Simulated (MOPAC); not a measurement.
# Run report: BSiNH5F, geometry relaxation (part 1 of 3)

System: BSiNH5F, multiplicity 3.
Method: PM6-D3, ROHF, dispersion D3, COSMO solvent hexane (MOPAC 23.2.5).

The geometry comes from this level: GFN2-xTB.

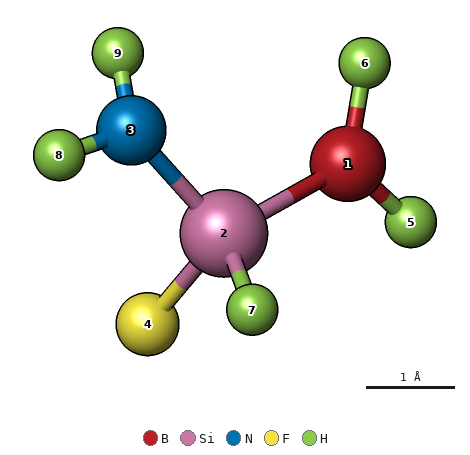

Fig. 1: The structure as given in the input (ball-and-stick view, seen at a tilt; atoms are numbered from 1 in the order of the input). Bond lengths as drawn: B–H 1.17 Å, B–Si 1.95 Å, F–Si 1.64 Å, H–N 1.01 Å, H–Si 1.47 Å and N–Si 1.72 Å.

The input (run.py):
```python
from ase.calculators.mopac import MOPAC
from ase.optimize import BFGS
from ase.io import read

atoms = read("mol.xyz")
calc = MOPAC(label="job", method="PM6-D3", task="1SCF GRADIENTS EPS=1.88 OPEN(2,2) AUX(PRECISION=6) THREADS=1 TRIPLET")
atoms.calc = calc
opt = BFGS(atoms, trajectory="opt.traj")
done = opt.run(fmax=0.05, steps=80)
print("converged:", done)
e = atoms.get_potential_energy()
print(f"heat of formation: {e:.6f} eV")
print("forces (eV/A):")
for sym, f in zip(atoms.get_chemical_symbols(), atoms.get_forces()):
    print(f"{sym:2s} {f[0]:10.5f} {f[1]:10.5f} {f[2]:10.5f}")
print("dipole (e A):", atoms.get_dipole_moment().round(4))
print("heat of formation (kcal/mol): %.4f" % (calc.get_final_heat_of_formation() / 0.0433641153))
print("final positions (A):")
for atom in atoms:
    print(f"{atom.symbol:2s} {atom.x:11.6f} {atom.y:11.6f} {atom.z:11.6f}")
```

File mol.xyz:
```
9

B     -0.779150     1.292110    -0.670000
Si     0.385690    -0.244940    -0.382990
N      0.424620    -0.744910     1.264270
F     -0.119100    -1.502880    -1.309870
H     -1.021230     1.669850    -1.749340
H     -1.247070     1.894990     0.215380
H      1.798550    -0.191530    -0.773790
H      0.916730    -1.581740     1.530690
H     -0.359030    -0.590950     1.875650
```

Run as:
```bash
export ASE_MOPAC_COMMAND="mopac PREFIX.mop > /dev/null 2>&1"
python run.py
```

Output:
```
Step          Energy          fmax
BFGS:    0         0.178390        2.111233
BFGS:    1         0.030769        1.188795
BFGS:    2        -0.097377        0.895238
BFGS:    3        -0.167147        1.138390
BFGS:    4        -0.255060        1.284445
BFGS:    5        -0.311145        0.913653
BFGS:    6        -0.361341        0.551739
BFGS:    7        -0.395822        0.634211
BFGS:    8        -0.443150        0.867558
BFGS:    9        -0.491451        0.988549
BFGS:   10        -0.534744        0.706347
BFGS:   11        -0.562912        0.534099
BFGS:   12        -0.585110        0.473727
BFGS:   13        -0.609707        0.540779
BFGS:   14        -0.629336        0.472356
BFGS:   15        -0.643958        0.262989
BFGS:   16        -0.652185        0.221762
BFGS:   17        -0.659745        0.278747
BFGS:   18        -0.667031        0.334908
BFGS:   19        -0.672525        0.242841
BFGS:   20        -0.674714        0.133802
BFGS:   21        -0.676555        0.131985
BFGS:   22        -0.680731        0.196031
BFGS:   23        -0.685042        0.240418
BFGS:   24        -0.689814        0.172035
BFGS:   25        -0.692699        0.130689
BFGS:   26        -0.695365        0.153117
BFGS:   27        -0.698372        0.166998
BFGS:   28        -0.701920        0.129968
BFGS:   29        -0.703944        0.130172
BFGS:   30        -0.705177        0.124507
BFGS:   31        -0.706968        0.153916
BFGS:   32        -0.711493        0.286503
BFGS:   33        -0.720054        0.482800
BFGS:   34        -0.730548        0.579541
BFGS:   35        -0.752775        0.580531
BFGS:   36        -0.773507        0.400472
BFGS:   37        -0.766585        0.743320
BFGS:   38        -0.787063        0.302240
BFGS:   39        -0.792197        0.223524
BFGS:   40        -0.802231        0.118297
BFGS:   41        -0.803274        0.223765
BFGS:   42        -0.805239        0.131030
BFGS:   43        -0.808133        0.145061
BFGS:   44        -0.809434        0.135804
BFGS:   45        -0.811977        0.128088
BFGS:   46        -0.813292        0.094412
BFGS:   47        -0.813943        0.070979
BFGS:   48        -0.814286        0.098505
BFGS:   49        -0.815158        0.138535
BFGS:   50        -0.816687        0.170509
BFGS:   51        -0.819200        0.162399
BFGS:   52        -0.821949        0.140685
BFGS:   53        -0.824167        0.134693
BFGS:   54        -0.825758        0.130620
BFGS:   55        -0.827736        0.113480
BFGS:   56        -0.830678        0.136337
BFGS:   57        -0.833174        0.181055
BFGS:   58        -0.833524        0.172643
BFGS:   59        -0.834850        0.105206
BFGS:   60        -0.835296        0.088647
BFGS:   61        -0.836192        0.080412
BFGS:   62        -0.838251        0.107780
BFGS:   63        -0.838856        0.122066
BFGS:   64        -0.839213        0.067817
BFGS:   65        -0.839534        0.058670
BFGS:   66        -0.839658        0.053617
BFGS:   67        -0.839816        0.046696
converged: True
heat of formation: -0.839816 eV
forces (eV/A):
B    -0.00518    0.01563   -0.02707
Si    0.00141   -0.01654   -0.01406
N     0.01883   -0.00033   -0.01108
F    -0.00190   -0.00515   -0.01191
H     0.00969    0.00868    0.03653
H     0.00249   -0.02583    0.03547
H    -0.00246    0.00074   -0.00700
H     0.00426    0.00096    0.03020
H    -0.02714    0.02184   -0.03110
dipole (e A): [ 0.0262 -0.1447  0.5769]
heat of formation (kcal/mol): -19.3666
final positions (A):
B    -0.671338    1.576006   -0.676416
Si    0.236064   -0.205403   -0.303121
N     0.387077   -0.704819    1.311156
F    -0.372362   -1.316574   -1.261525
H    -0.633774    1.790621   -1.842583
H    -1.358410    0.705323   -0.091633
H     1.553151    0.012310   -0.842648
H     0.957966   -1.503359    1.579394
H    -0.098470   -0.354054    2.127333
```

Trajectory as extended XYZ (Å, eV, eV/Å), 51 of the 68 frames kept, from step=0 to step=67:
```
9
Properties=species:S:1:pos:R:3:forces:R:3 step=0 energy=0.17839
B    -0.7792    1.2921   -0.6700   -0.6602   1.0470  -0.2379
Si    0.3857   -0.2449   -0.3830    0.3181  -2.0860  -0.0701
N     0.4246   -0.7449    1.2643   -0.4698   0.5029  -0.9361
F    -0.1191   -1.5029   -1.3099    0.2681   1.2446   0.5878
H    -1.0212    1.6699   -1.7493    0.4992  -0.6637  -0.9697
H    -1.2471    1.8950    0.2154    0.3145  -0.4061   1.1601
H     1.7986   -0.1915   -0.7738   -0.4248   0.4766  -0.0584
H     0.9167   -1.5817    1.5307    0.1980  -0.2139   0.1390
H    -0.3590   -0.5909    1.8757   -0.0430   0.0986   0.3853
9
Properties=species:S:1:pos:R:3:forces:R:3 step=1 energy=0.03077
B    -0.7886    1.3071   -0.6734   -0.3747   0.6961  -0.1325
Si    0.3902   -0.2747   -0.3840    0.1753  -0.7730  -0.2029
N     0.4179   -0.7377    1.2509   -0.3463  -0.1437  -0.1446
F    -0.1153   -1.4851   -1.3015    0.0466   0.5573   0.1145
H    -1.0141    1.6604   -1.7632    0.4472  -0.6237  -0.9078
H    -1.2426    1.8892    0.2320    0.2853  -0.3838   1.0550
H     1.7925   -0.1847   -0.7746   -0.3356   0.3910  -0.0602
H     0.9196   -1.5848    1.5327    0.0509   0.1295   0.0374
H    -0.3596   -0.5895    1.8812    0.0512   0.1503   0.2412
9
Properties=species:S:1:pos:R:3:forces:R:3 step=3 energy=-0.16715
B    -0.8147    1.3573   -0.6835    0.0658   0.1746  -0.0305
Si    0.3993   -0.3211   -0.3916   -0.3397   1.0777   0.1386
N     0.3933   -0.7467    1.2377   -0.1274  -0.4358   0.3153
F    -0.1143   -1.4505   -1.2990   -0.2677  -0.4325  -0.6224
H    -0.9809    1.6133   -1.8256    0.3216  -0.5369  -0.2219
H    -1.2205    1.8592    0.3061    0.3021  -0.4379   0.3651
H     1.7704   -0.1562   -0.7800   -0.0029   0.2354  -0.1105
H     0.9238   -1.5768    1.5368   -0.0252   0.2089   0.0742
H    -0.3565   -0.5784    1.8991    0.0734   0.1465   0.0921
9
Properties=species:S:1:pos:R:3:forces:R:3 step=4 energy=-0.25506
B    -0.8293    1.3944   -0.6911    0.2570  -0.0559   0.0302
Si    0.3940   -0.3189   -0.3898   -0.5750   1.1457   0.0816
N     0.3741   -0.7627    1.2356   -0.0734  -0.2119   0.2045
F    -0.1216   -1.4414   -1.3162   -0.2212  -0.3545  -0.5454
H    -0.9505    1.5676   -1.8695    0.2131  -0.4267   0.3243
H    -1.1973    1.8270    0.3620    0.3093  -0.4599  -0.2003
H     1.7572   -0.1313   -0.7869    0.0395   0.2002  -0.0862
H     0.9262   -1.5673    1.5424   -0.0029   0.0757   0.1306
H    -0.3528   -0.5674    1.9135    0.0536   0.0873   0.0608
9
Properties=species:S:1:pos:R:3:forces:R:3 step=5 energy=-0.31115
B    -0.8339    1.4163   -0.6953    0.3789  -0.2001   0.0627
Si    0.3807   -0.3004   -0.3873   -0.5779   0.7062  -0.0449
N     0.3609   -0.7745    1.2361   -0.0679   0.0242  -0.0115
F    -0.1293   -1.4404   -1.3349   -0.1001  -0.0240  -0.2656
H    -0.9283    1.5325   -1.8898    0.1307  -0.3329   0.5395
H    -1.1777    1.7992    0.3917    0.2682  -0.4182  -0.4321
H     1.7494   -0.1125   -0.7925   -0.0725   0.2028  -0.0351
H     0.9280   -1.5609    1.5483    0.0030   0.0043   0.1263
H    -0.3498   -0.5593    1.9236    0.0376   0.0377   0.0607
9
Properties=species:S:1:pos:R:3:forces:R:3 step=7 energy=-0.39582
B    -0.8162    1.4328   -0.6972    0.5123  -0.2404   0.0669
Si    0.3352   -0.2498   -0.3885   -0.0753  -0.4892  -0.1213
N     0.3390   -0.7859    1.2322   -0.0701   0.2877  -0.2633
F    -0.1431   -1.4317   -1.3683    0.0589   0.5872   0.2323
H    -0.8923    1.4673   -1.8898   -0.0089  -0.2082   0.2773
H    -1.1381    1.7399    0.4104    0.0713  -0.2417  -0.2152
H     1.7296   -0.0748   -0.8007   -0.4360   0.2371   0.0677
H     0.9294   -1.5508    1.5613   -0.0854   0.0821  -0.0630
H    -0.3436   -0.5469    1.9405    0.0332  -0.0145   0.0188
9
Properties=species:S:1:pos:R:3:forces:R:3 step=8 energy=-0.44315
B    -0.7886    1.4368   -0.6965    0.5097  -0.0738   0.0417
Si    0.3025   -0.2290   -0.3933    0.3467  -0.7943   0.0390
N     0.3221   -0.7864    1.2231   -0.0308   0.2393  -0.1085
F    -0.1510   -1.4089   -1.3847   -0.0001   0.5398   0.2131
H    -0.8679    1.4164   -1.8827   -0.1050  -0.1626   0.0479
H    -1.1092    1.6923    0.4179   -0.0652  -0.1571  -0.0261
H     1.7028   -0.0420   -0.8042   -0.5221   0.2277   0.0930
H     0.9275   -1.5406    1.5679   -0.1651   0.1866  -0.2316
H    -0.3381   -0.5386    1.9525    0.0319  -0.0055  -0.0685
9
Properties=species:S:1:pos:R:3:forces:R:3 step=9 energy=-0.49145
B    -0.7501    1.4430   -0.6954    0.4436   0.1905  -0.0007
Si    0.2734   -0.2190   -0.3970    0.6213  -0.7373   0.2179
N     0.3020   -0.7845    1.2128    0.0383   0.1174   0.1572
F    -0.1608   -1.3752   -1.4010   -0.1097   0.2549   0.0391
H    -0.8416    1.3549   -1.8768   -0.2031  -0.1272  -0.0434
H    -1.0775    1.6353    0.4288   -0.1745  -0.1209   0.0334
H     1.6637   -0.0006   -0.8068   -0.4168   0.1815   0.0880
H     0.9223   -1.5251    1.5707   -0.1937   0.2124  -0.3484
H    -0.3314   -0.5289    1.9647   -0.0053   0.0288  -0.1431
9
Properties=species:S:1:pos:R:3:forces:R:3 step=11 energy=-0.56291
B    -0.6706    1.4605   -0.6934    0.3389   0.4119  -0.0281
Si    0.2607   -0.2339   -0.3914    0.2434   0.0397   0.1656
N     0.2793   -0.7752    1.2101    0.1048  -0.0443   0.3049
F    -0.1813   -1.3223   -1.4242   -0.2269  -0.3089  -0.2453
H    -0.8202    1.2670   -1.8608   -0.2931  -0.0719   0.0055
H    -1.0451    1.5509    0.4347   -0.2510  -0.1221  -0.0439
H     1.5951    0.0637   -0.8060    0.2232   0.0790  -0.0039
H     0.9067   -1.4968    1.5573    0.0377  -0.1010  -0.1541
H    -0.3247   -0.5138    1.9736   -0.1769   0.1178  -0.0007
9
Properties=species:S:1:pos:R:3:forces:R:3 step=12 energy=-0.58511
B    -0.6399    1.4702   -0.6925    0.2882   0.3753  -0.0216
Si    0.2697   -0.2440   -0.3852   -0.0565   0.2361  -0.0229
N     0.2800   -0.7705    1.2176    0.0645  -0.0236   0.1477
F    -0.1905   -1.3167   -1.4312   -0.1861  -0.3130  -0.1716
H    -0.8289    1.2524   -1.8517   -0.2712  -0.0580   0.0384
H    -1.0492    1.5340    0.4274   -0.2283  -0.1271  -0.0728
H     1.5844    0.0771   -0.8041    0.4392   0.0505  -0.0412
H     0.9026   -1.4932    1.5472    0.1511  -0.2538   0.0347
H    -0.3283   -0.5092    1.9725   -0.2008   0.1136   0.1094
9
Properties=species:S:1:pos:R:3:forces:R:3 step=13 energy=-0.60971
B    -0.6033    1.4851   -0.6917    0.1349   0.2923  -0.0227
Si    0.2830   -0.2539   -0.3790   -0.3088   0.3029  -0.2351
N     0.2856   -0.7644    1.2292    0.0070   0.0087  -0.0863
F    -0.2024   -1.3200   -1.4381   -0.0897  -0.1781   0.0186
H    -0.8494    1.2455   -1.8393   -0.1835  -0.0378   0.1081
H    -1.0641    1.5219    0.4136   -0.1387  -0.1299  -0.1247
H     1.5865    0.0865   -0.8019    0.5374   0.0057  -0.0601
H     0.9015   -1.4968    1.5361    0.1847  -0.3233   0.2267
H    -0.3373   -0.5038    1.9712   -0.1433   0.0594   0.1755
9
Properties=species:S:1:pos:R:3:forces:R:3 step=15 energy=-0.64396
B    -0.5768    1.5103   -0.6922   -0.0788   0.1805  -0.0348
Si    0.2942   -0.2542   -0.3826   -0.0936   0.1014  -0.1679
N     0.2987   -0.7598    1.2388   -0.0464  -0.0234  -0.2331
F    -0.2138   -1.3417   -1.4353    0.0329   0.1150   0.2342
H    -0.8870    1.2599   -1.8244   -0.0327  -0.0439   0.1231
H    -1.0962    1.5251    0.3901    0.0035  -0.1318  -0.1147
H     1.6255    0.0794   -0.8011    0.1585  -0.0865   0.0014
H     0.9078   -1.5180    1.5348   -0.0615  -0.0357   0.1999
H    -0.3524   -0.5010    1.9718    0.1181  -0.0755  -0.0081
9
Properties=species:S:1:pos:R:3:forces:R:3 step=16 energy=-0.65219
B    -0.5766    1.5199   -0.6935   -0.0778   0.1609  -0.0369
Si    0.2911   -0.2480   -0.3878    0.1194   0.0491  -0.0136
N     0.2988   -0.7612    1.2347   -0.0372  -0.0523  -0.1520
F    -0.2151   -1.3439   -1.4307    0.0144   0.1217   0.1848
H    -0.8918    1.2595   -1.8210   -0.0274  -0.0468   0.0789
H    -1.0997    1.5214    0.3861   -0.0004  -0.1252  -0.0736
H     1.6369    0.0767   -0.8016   -0.0125  -0.1094   0.0260
H     0.9082   -1.5225    1.5410   -0.1409   0.0815   0.0874
H    -0.3519   -0.5019    1.9728    0.1624  -0.0797  -0.1010
9
Properties=species:S:1:pos:R:3:forces:R:3 step=17 energy=-0.65975
B    -0.5723    1.5335   -0.6953   -0.1118   0.0989  -0.0361
Si    0.2886   -0.2404   -0.3922    0.2516   0.0622   0.1026
N     0.2961   -0.7635    1.2282   -0.0133  -0.0700  -0.0358
F    -0.2180   -1.3404   -1.4262   -0.0142   0.0915   0.1096
H    -0.8942    1.2505   -1.8164   -0.0110  -0.0263   0.0654
H    -1.0998    1.5085    0.3829    0.0115  -0.1078  -0.0643
H     1.6424    0.0774   -0.8020   -0.0973  -0.1267   0.0339
H     0.9053   -1.5232    1.5476   -0.1637   0.1308  -0.0192
H    -0.3481   -0.5025    1.9732    0.1481  -0.0527  -0.1561
9
Properties=species:S:1:pos:R:3:forces:R:3 step=19 energy=-0.67253
B    -0.5687    1.5641   -0.7002   -0.1296  -0.0861  -0.0084
Si    0.2965   -0.2234   -0.3951    0.1578   0.1112   0.1473
N     0.2912   -0.7703    1.2148    0.0469  -0.0071   0.1221
F    -0.2243   -1.3289   -1.4115   -0.0404   0.0617  -0.0092
H    -0.9010    1.2331   -1.8054    0.0238   0.0130   0.0141
H    -1.1010    1.4790    0.3740    0.0349  -0.0731  -0.0263
H     1.6499    0.0716   -0.8012   -0.0246  -0.1038  -0.0021
H     0.8928   -1.5200    1.5582   -0.0413   0.0188  -0.1378
H    -0.3354   -0.5053    1.9663   -0.0276   0.0654  -0.0998
```

Run time: the MOPAC run behind this (9 atoms in its input) needed 4.2 s (wall time) on one thread of Arm Neoverse V2. The host was shared with other jobs.
